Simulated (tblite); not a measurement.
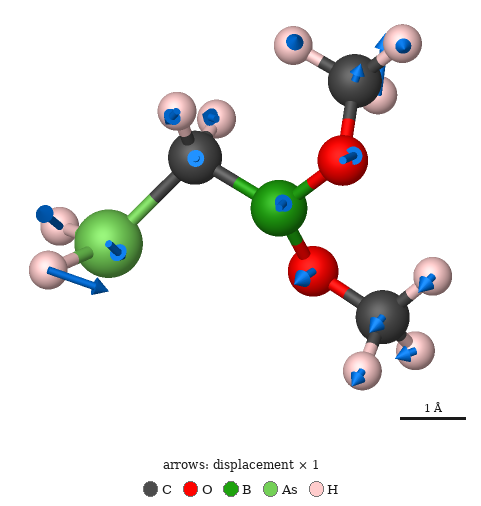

This is a relaxation of C$_{3}$H$_{10}$AsBO$_{2}$. The starting structure is drawn; blue arrows show the displacements, at their true length. The two geometries are superimposed by the best rigid fit.

A ball-and-stick model, seen at a tilt.

Theory: GFN2-xTB geometry optimisation, gas phase in tblite. 

**What did the optimiser do to the structure, and how much energy did it gain?**

An H atom moves most after the best rigid fit: 1.03 Å. By element the largest moves are H 1.03 Å, O 0.80 Å, As 0.59 Å, B 0.47 Å, C 0.37 Å. Among the contacts that change: As–O 3.194 → 2.769 Å, B–O 1.466 → 1.356 Å, As–C 1.936 → 1.982 Å, As–H 1.541 → 1.500 Å. Bond angles that change, for instance: H–As–H 113.0° → 88.4°, C–As–H 115.7° → 95.0°, C–As–H 114.2° → 94.7°. Among other motions, groups turn about C–O by about 55°, C–O by about 30°. The energy falls by 281.9 kJ/mol in 94 geometry steps. The run took 0.95 s on 1 thread of Arm Neoverse N1, on a shared host.
